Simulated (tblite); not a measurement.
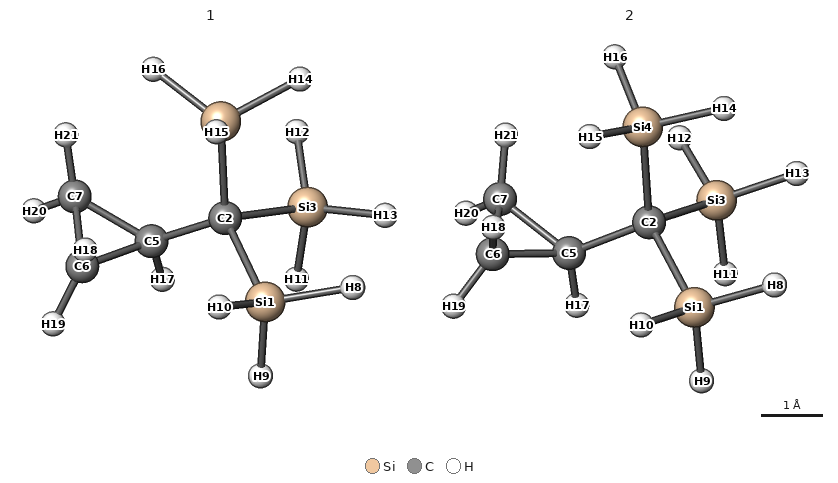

Two geometries of C$_{4}$H$_{14}$Si$_{3}$, drawn at one scale. One is the start of a relaxation, the other its converged end. The picture is a ball-and-stick view, seen face on.

These are results of tblite 0.8.0, GFN2-xTB geometry optimisation, gas phase, not measurements. 

Which of the two is the end point?

Structure 2 is the relaxed one. The atom that moves furthest after the best rigid fit is H14 (0.97 Å). By element the largest moves are H 0.97 Å, Si 0.29 Å, C 0.29 Å. Among the contacts that change: C2–Si4 1.841 → 1.909 Å, C7–H20 1.124 → 1.081 Å, C2–C5 1.479 → 1.517 Å, Si4–H14 1.498 → 1.464 Å. Among the angles between lasting bonds that change: C2–C5–C6 112.8° → 123.4°, Si1–C2–Si3 102.4° → 110.3°, C5–C7–H21 125.6° → 118.6°. Among other motions, torsion angles change about C2–Si4 by about 45°, C2–C5 by about 25°. The energy falls by 16.6 kcal/mol in 75 geometry steps.

The GFN2-xTB geometry optimisation behind this (21 atoms in its input) took 1.2 s of wall time on one thread of Intel Xeon at 2.7 GHz, with a peak memory of 0.18 GiB. The host was shared, so the time is rough.
